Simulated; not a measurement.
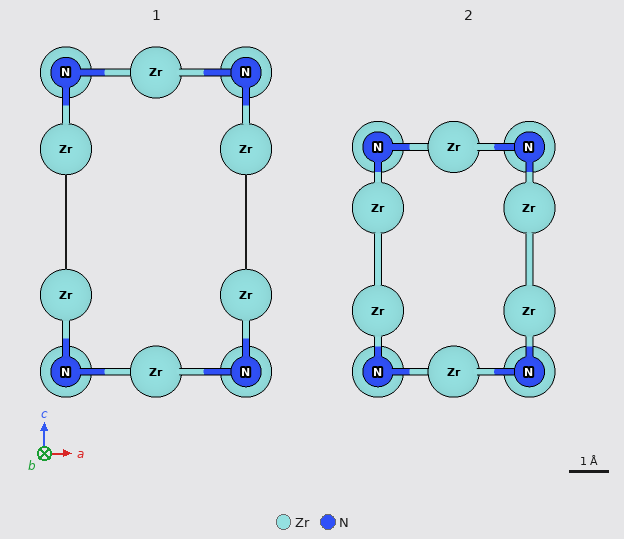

Two geometries of a crystal of Zr5N (a generated structure, set up in P6/mmm) (coarse preliminary run), drawn at one scale. One is the start of a relaxation, the other its converged end. A ball-and-stick model of the cell of the calculation, seen along the b axis.

Theory: DFT PBE, scalar-relativistic, plane waves, PAW. Set-up: plane-wave cutoff 420 eV; k-point mesh 6 × 6 × 4; occupations gaussian; smearing width 0.1 eV; no spin polarisation; cell and atoms relaxed; force threshold 0.04 eV/Å; at most 70 steps.

> Which geometry has the lower energy?

Structure 1 is the relaxed one. Over 10 accepted moves (12 points after the start) the energy falls by 3004 meV per atom. The largest force component goes from 25 to 0.0072 eV/Å. The pressure goes from 110.17 to 0.10 GPa. The SCF was repeated twice at an unchanged geometry on a basis and grid sized afresh for the cell, which shifted the energy by 78.8 meV per atom at most. The largest moves relative to the cell, 0.12 Å, are those of Zr atoms. N stays in place. The volume changes by +88.2 %, with a = b 4.524 → 5.379 Å (+18.9 %), c 5.812 → 7.738 Å (+33.2 %). Some distances before and after: Zr–Zr 2.657 → 3.772 Å, Zr–Zr 3.155 → 3.967 Å, Zr–Zr 2.758 → 3.341 Å, N–Zr 2.262 → 2.689 Å. Near contacts open: Zr–Zr (2.66 → 3.77 Å). The space group stays P6/mmm (No. 191).

The PBE cell relaxation behind this (6 atoms in its input) needed 80 s of wall time on one thread of Intel Xeon Platinum 8375C (Ice Lake), with a peak memory of 0.54 GiB. The command was `dft run input.yaml --threads 1 --pin off --max-ram 2560MiB --backend cpu --events-out ev --progress --plain --runs-dir out`. The host was shared, and the program was a development build.
